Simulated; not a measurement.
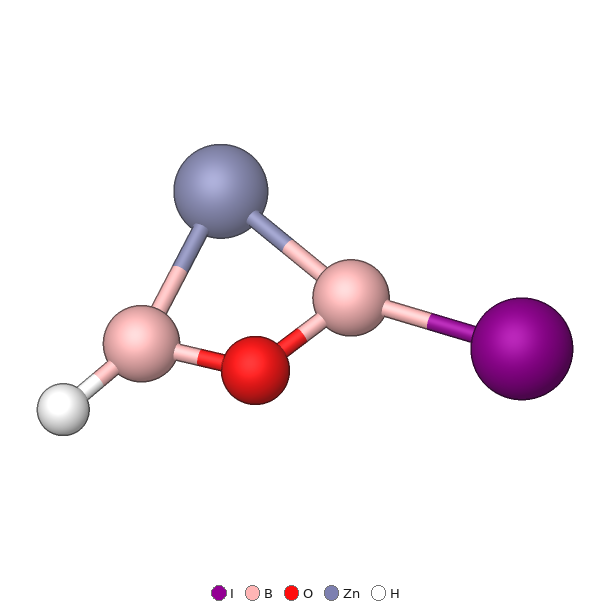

The picture shows the input geometry.

Input:

```yaml
crystal:
  periodic: [false, false, false]
  atoms:
    - {symbol: I, position_ang: [-0.061519, -2.895683, -0.956445]}
    - {symbol: B, position_ang: [0.198973, -0.800138, -0.713191]}
    - {symbol: O, position_ang: [-0.261554, -0.215514, 0.463202]}
    - {symbol: B, position_ang: [-0.131517, 1.139713, 0.700206]}
    - {symbol: Zn, position_ang: [0.803213, 1.191184, -1.223845]}
    - {symbol: H, position_ang: [-0.547596, 1.580439, 1.730083]}
basis:
  gaussian: {orbitals: def2-SVP}
hamiltonian: {xc: {name: revPBE}}
md: {timestep: 1 fs, n_steps: 50, ensemble: nvt_nose_hoover, temperature: 700, initial_velocities: maxwell_boltzmann, seed: 593}
```

It was started with:

```sh
dft run in.yaml --threads 4 --pin off --events-out ev --progress --plain --max-ram 10444MiB
```

Output (its end):

```
mean field -59923.62666344 eV, -2202.1526621884 hartree, gradient 1.4e-5 eV, S^2 0.000000; 1 other end points of the search recorded, 0 dependent functions left out
the calculation of the forces begins
reference -59923.62671393 eV, -2202.1526640438 hartree; 37, 37 occupied and 67, 67 virtual orbitals, 1183 factors
md step    50: t =    50.00 fs  T =   601.3 K  F+E_penalty+E_count = -59923.62666344 eV  E_kin = 0.310875 eV  conserved = -59923.33726758 eV  (32 SCF iters)
Total energy: -59923.62671393 eV, -2202.1526640438 hartree
Atom 0 at    -0.066451    -2.948532    -0.967977 Å, force    -0.050669     0.215039     0.204501 eV/Å
Atom 1 at     0.163004    -0.813583    -0.644573 Å, force     0.234423     0.517288    -0.122005 eV/Å
Atom 2 at    -0.263382    -0.161702     0.535327 Å, force     0.072544     0.901717    -0.306834 eV/Å
Atom 3 at    -0.120960     1.278154     0.650937 Å, force    -0.010033    -1.127227     0.457087 eV/Å
Atom 4 at     0.815873     1.257119    -1.222135 Å, force    -0.101574    -0.509993    -0.229942 eV/Å
Atom 5 at    -0.446285     1.762757     1.718754 Å, force    -0.144691     0.003176    -0.002807 eV/Å
Dipole moment:     0.181354     0.478671    -0.200637 e Å
```

The calculation finished and met its thresholds.

Run time: the run behind this (6 atoms in its input) needed 45 s of wall time on 4 threads of Intel Xeon at 2.6 GHz. The host was shared, so the time is rough. The program was a development build.
